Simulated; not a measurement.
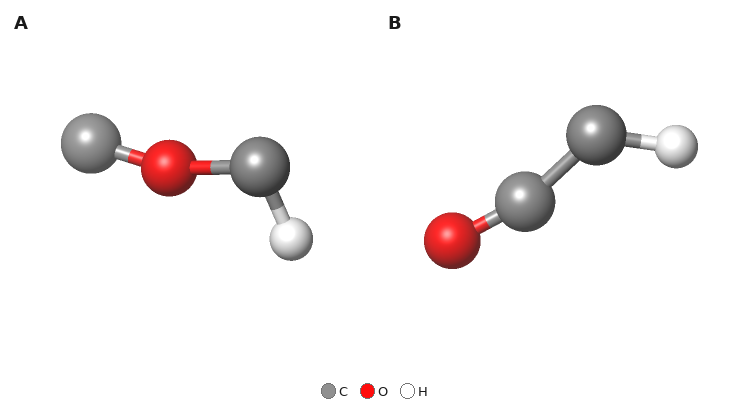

2 stationary structures of one formula. State: charge +1, singlet. Geometries: PBE-D4/def2-SVP. Electronic energies: PBE-D4/def2-SVP, without zero-point energy. No frequency run is at hand to confirm each as a minimum.

> Which structure is the most stable?

B is lowest; A lies 236.4 kJ/mol above it.

Of two timed runs behind this (inputs of 4 atoms), the shorter needed 2.9 s of wall time and the longer 4.1 s, on 2 threads of Arm Neoverse V2. The hosts were shared, so the times are rough. The program was a development build.
